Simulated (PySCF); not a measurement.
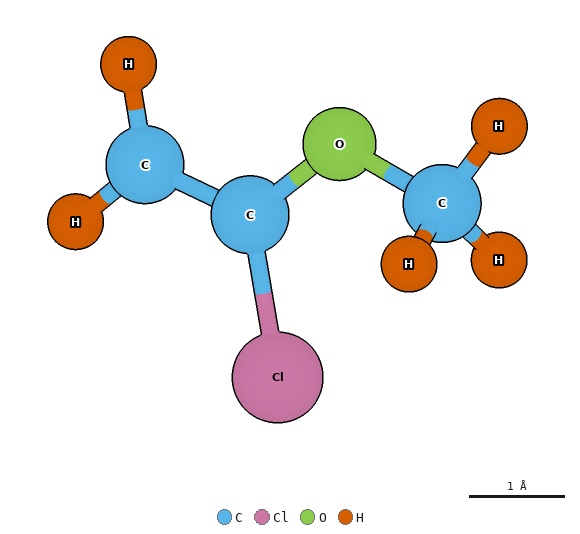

This is the input geometry for a relaxation of C3H5ClO. The picture is a ball-and-stick view, seen at a tilt.

The start comes from GFN2-xTB.

These are results of PBE0-D3(BJ)/def2-SVP geometry optimisation, gas phase in PySCF, not measurements.

```xyz
10

C     1.9459   -0.2177    0.2676
C     0.7041    0.1942    0.0597
Cl    0.3389    1.8972    0.0402
O    -0.3078   -0.6584   -0.1622
C    -1.6356   -0.1803   -0.2172
H     2.1622   -1.2689    0.2804
H     2.7506    0.4741    0.4137
H    -2.2513   -1.0592   -0.3974
H    -1.9293    0.2890    0.7258
H    -1.7689    0.5347   -1.0331
```

Q: Where does the relaxation end?

A: Over 8 geometry steps the energy falls by 6.01 kJ/mol. Largest force component: 0.67 eV/Å at the start, 0.0094 eV/Å at the end. The largest move after the best rigid fit is that of H9, 0.59 Å. By element the largest moves are H 0.59 Å, Cl 0.55 Å, O 0.40 Å, C 0.23 Å. Among the contacts that change: C1–H6 1.073 → 1.091 Å, C2–Cl3 1.742 → 1.754 Å, C2–O4 1.342 → 1.333 Å, C5–H10 1.093 → 1.101 Å. Among other motions, groups turn about C2–O4 by about 40°. The run took about 25 core-seconds on a shared host.

Final geometry:

```xyz
10

C     1.8552   -0.2014    0.3754
C     0.7196    0.2473   -0.1589
Cl    0.4946    1.9560   -0.4874
O    -0.2762   -0.5497   -0.5476
C    -1.5929   -0.2172   -0.1611
H     1.9525   -1.2689    0.5764
H     2.6826    0.4743    0.5837
H    -2.2438   -0.9962   -0.5758
H    -1.6922   -0.2027    0.9375
H    -1.8906    0.7632   -0.5648
```

The end point in the same view:

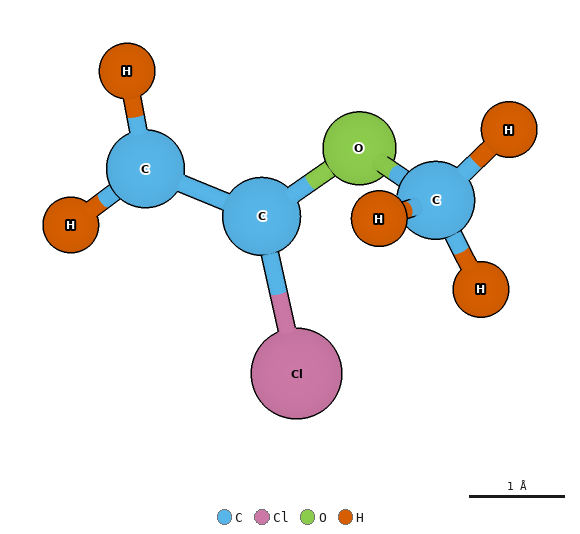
